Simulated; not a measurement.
**Redistribution: H2CO + C4H11N → CH3NO + C4H10**

Gas-phase species: H2CO `C=O`, singlet; C4H11N (butylamine) `CCCCN`, singlet; CH3NO (formamide) `NC=O`, singlet; C4H10 (butane) `CCCC`, singlet. The partners trade H for NH2; both sit on C, so the bond types are kept.

Shapes, held fixed at every level: PBE0-D4/def2-TZVP. Flexible molecules stand in one conformer, not always the lowest. Programs: an electronic-structure code. Electronic energies: no zero-point or thermal term.

```
               level                    kind  ΔE (kJ/mol)  less CCSD(T)/CBS estimate
       HF/def2-TZVPP            Hartree–Fock       -125.4                       -9.3
r2SCAN-D4/def2-TZVPP                meta-GGA       -138.4                      -22.3
 B3LYP-D4/def2-TZVPP           global hybrid       -128.3                      -12.2
  wB97M-V/def2-TZVPP  range-separated hybrid       -123.3                       -7.2
      MP2/def2-TZVPP     perturbation theory       -120.6                       -4.5
     CCSD/def2-TZVPP   coupled cluster or CI       -113.8                       +2.3
CCSD(T)/CBS estimate   coupled cluster or CI       -116.1                        0.0
```

The highest level, CCSD(T)/CBS estimate, gives ΔE = -116.1 kJ/mol; the levels span -138.4 to -113.8. The column of differences is taken from that level and isn't an error. No measured value is set beside it here. The CBS estimate extrapolates MP2 from def2-TZVPP and def2-QZVPP and adds CCSD(T) − MP2 in the triple-zeta set, cores frozen.

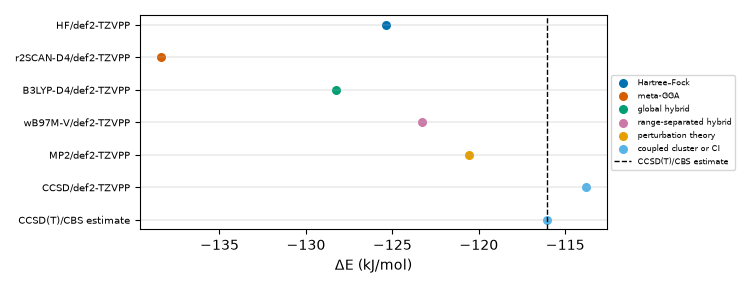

The values of the table, level by level.

Cost: 22 of the runs behind this (inputs of 4 to 16 atoms) took 0.4 s to 3.1 min of wall time each (median 3.7 s), on 2 to 4 threads of AMD EPYC 9R45 or Intel Xeon 6975P-C (where recorded), plus one NVIDIA H100 GPU for 2 of the runs. Some hosts and some GPUs were shared, so the times are rough. The program was a development build.
